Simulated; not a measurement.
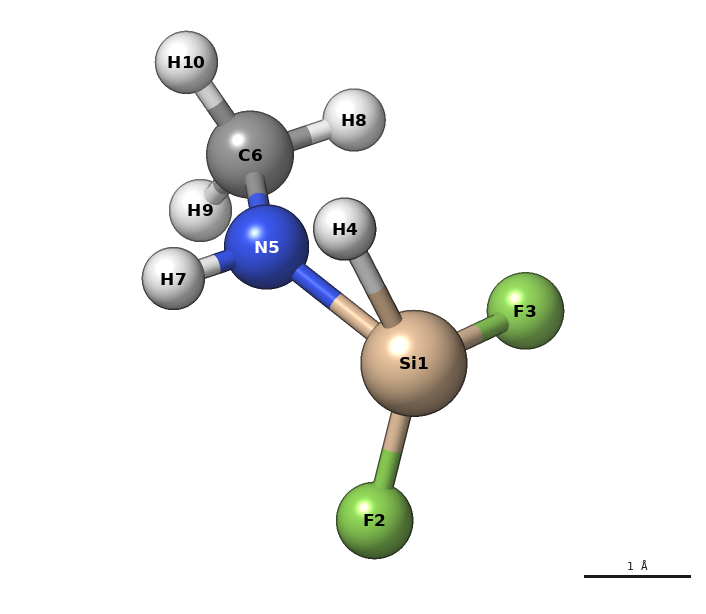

Orthographic view with a scale bar. The computed structure is the end point of a PBE0-D4/def2-TZVP saddle-point search.

Reconstruct the coordinates (Å) as seen: x to the right, y up, z towards the viewer, origin at the mean of the atomic positions.

```xyz
10
CH5F2NSi
Si   1.00  -1.08   0.85
F    0.62  -2.57   0.38
F    2.05  -0.58  -0.25
H    0.34   0.20   1.61
N   -0.40   0.03   0.42
C   -0.56   0.90  -0.73
H   -1.29  -0.27   0.83
H    0.43   1.23  -1.06
H   -1.03   0.37  -1.57
H   -1.16   1.78  -0.49
```

The calculation behind this (10 atoms in its input) took 2.1 min on 4 threads of Intel Xeon at 2.5 GHz. The host was shared with other jobs. The program was a development build.
